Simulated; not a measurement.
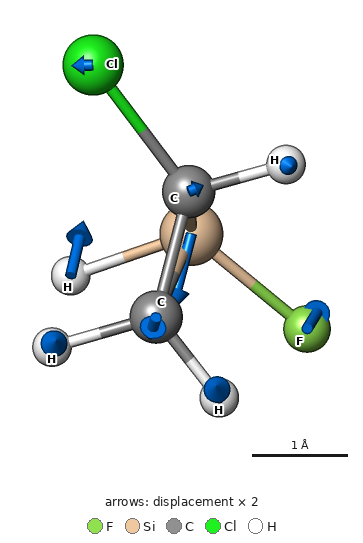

A relaxation of C2H4ClFSi. The starting structure is drawn; blue arrows show the displacements, 2 times their true length. The two geometries are superimposed by the best rigid fit.

Style: ball-and-stick. Shown from a free direction.

The run was meant to prepare an end point of a later path (hydrogen shift) calculation, from a guessed geometry; whether the relaxed structure still is that end point isn't judged here.

Computed with an electronic-structure code, RKS PBE0/6-31G.

Input file:
```yaml
crystal:
  periodic: [false, false, false]
  atoms:
    - { symbol: F, position_ang: [-1.5021, -0.8025, 1.472] }
    - { symbol: Si, position_ang: [-0.8113, 0.5002, 0.7926] }
    - { symbol: C, position_ang: [0.812, -0.6286, -0.2802] }
    - { symbol: C, position_ang: [-0.1609, 0.1903, -0.8559] }
    - { symbol: Cl, position_ang: [0.2689, 1.5605, -1.8386] }
    - { symbol: H, position_ang: [0.047, 1.2156, 1.7856] }
    - { symbol: H, position_ang: [0.6429, -1.611, 0.1345] }
    - { symbol: H, position_ang: [1.7236, -0.1212, 0.2047] }
    - { symbol: H, position_ang: [-0.9317, -0.3497, -1.4319] }
basis:
  gaussian: { orbitals: "6-31G" }
hamiltonian:
  xc: pbe0
relax:
  f_tol: 0.02
  max_steps: 50
```

Command:
```bash
dft run input.yaml --threads 1 --pin off --max-ram 2048MiB --backend cpu --events-out ev --progress --plain --runs-dir out
```

**What happened in the run?**

Si2 moves most after the best rigid fit: 0.44 Å. By element the largest moves are Si 0.44 Å, H 0.39 Å, F 0.38 Å, C 0.23 Å, Cl 0.12 Å. Some distances before and after: Si2–C3 2.249 → 1.883 Å, C3–C4 1.396 → 1.548 Å, C4–Cl5 1.740 → 1.838 Å, Si2–C4 1.799 → 1.878 Å. Bond angles that change, for instance: C3–Si2–H6 98.2° → 123.6°, F1–Si2–C3 96.0° → 120.5°, Si2–C3–H7 99.2° → 122.6°. The energy falls by 42.5 kcal/mol in 10 accepted moves (12 points after the start). Largest force component: 3.3 eV/Å at the start, 0.015 eV/Å at the end. The line search rejected the trial steps at points 7, 11 of the run, counted from 0.

Time and hardware: the PBE0/6-31G relaxation behind this (9 atoms in its input) needed 2.1 min of wall time on one thread of Intel Xeon at 2.5 GHz (Skylake/Cascade Lake), with a peak memory of 0.17 GiB. The host was shared, and the program was a development build.
